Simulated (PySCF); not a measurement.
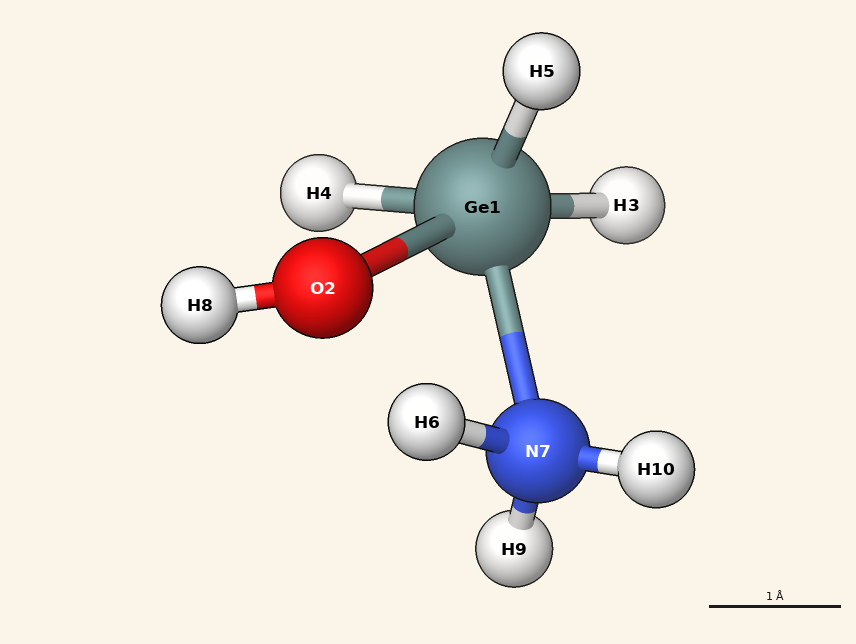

Figure made from data computed with PySCF.

Geometry: start.

Estimate the angles O2–Ge1–H3, O2–Ge1–H4, O2–Ge1–H5, O2–Ge1–N7, H3–Ge1–N7, H4–Ge1–N7, H5–Ge1–N7, Ge1–O2–H8, Ge1–N7–H6, Ge1–N7–H9, Ge1–N7–H10.

| angle | degrees |
| --- | --- |
| O2–Ge1–H3 | 161.3 |
| O2–Ge1–H4 | 88.3 |
| O2–Ge1–H5 | 82.2 |
| O2–Ge1–N7 | 68.1 |
| H3–Ge1–N7 | 93.5 |
| H4–Ge1–N7 | 113.6 |
| H5–Ge1–N7 | 113.5 |
| Ge1–O2–H8 | 128.5 |
| Ge1–N7–H6 | 81.9 |
| Ge1–N7–H9 | 117.9 |
| Ge1–N7–H10 | 116.3 |

The PBE0-D4/def2-SVP run behind this (10 atoms in its input) took 2.3 min on 4 threads of Arm Neoverse V1. The host was shared with other jobs.
